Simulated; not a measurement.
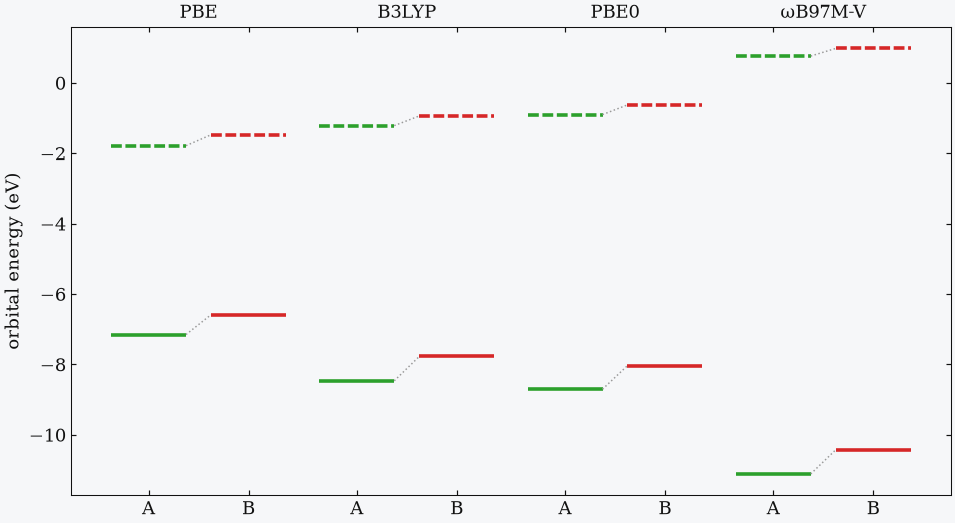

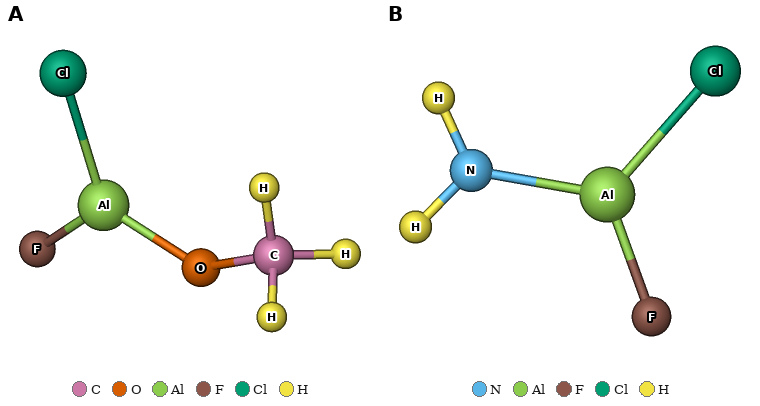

One change: A, CH₃AlClFO (SMILES C[O][Al]([F])[Cl]), becomes B, AlNH₂ClF (SMILES [NH2][Al]([F])[Cl]). CH₃O (bound through O) on Al is replaced by NH₂. HOMO (solid) and LUMO (dashed) computed in def2-TZVPP at PBE0-D4/def2-TZVP geometries, both minima by their frequencies, gas phase. Empty levels above zero depend strongly on the basis.

Q: What does the change do to HOMO and LUMO?

A: PBE: the HOMO rises by 0.56 eV, the LUMO rises by 0.31 eV, and the separation goes from 5.37 to 5.11 eV. B3LYP: the HOMO rises by 0.69 eV, the LUMO rises by 0.27 eV, and the separation goes from 7.25 to 6.84 eV. PBE0: the HOMO rises by 0.67 eV, the LUMO rises by 0.28 eV, and the separation goes from 7.80 to 7.41 eV. ωB97M-V: the HOMO rises by 0.69 eV, the LUMO rises by 0.22 eV, and the separation goes from 11.88 to 11.41 eV.

Q: Do the functionals agree on the effect?

A: They agree on the direction for both levels; the HOMO shift lies between 0.56 and 0.69 eV and the LUMO shift between 0.22 and 0.31 eV, while the separations themselves differ by up to 6.5 eV between functionals.

Note: one conformer of each flexible molecule.
